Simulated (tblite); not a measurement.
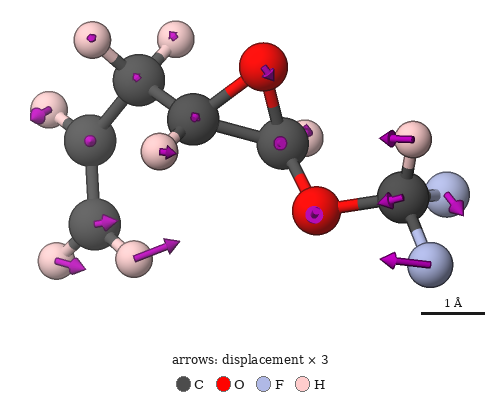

A relaxation of C6H8F2O2. The starting structure is drawn; purple arrows show the displacements, 3 times their true length. The two geometries are superimposed by the best rigid fit.

The picture is a ball-and-stick view, seen from a free direction.

Level of theory: tblite, GFN2-xTB geometry optimisation, gas phase. 

Question: Describe the change and its energy.

Answer: After 79 geometry steps the energy has fallen by 7.35 kcal/mol. The atom that moves furthest after the best rigid fit is an F atom (0.29 Å). By element the largest moves are F 0.29 Å, H 0.27 Å, O 0.24 Å, C 0.16 Å. Among the contacts that change: C–O 1.423 → 1.359 Å, C–O 1.435 → 1.383 Å, C–C 1.502 → 1.463 Å, C–O 1.446 → 1.410 Å. Among the angles between lasting bonds that change: C–C–O 113.3° → 118.3°, O–C–H 118.3° → 113.9°, C–C–H 120.1° → 116.3°. The run took 0.69 s on 1 thread of Intel(R) Xeon(R) Processor @ 2.70GHz, on a shared host.
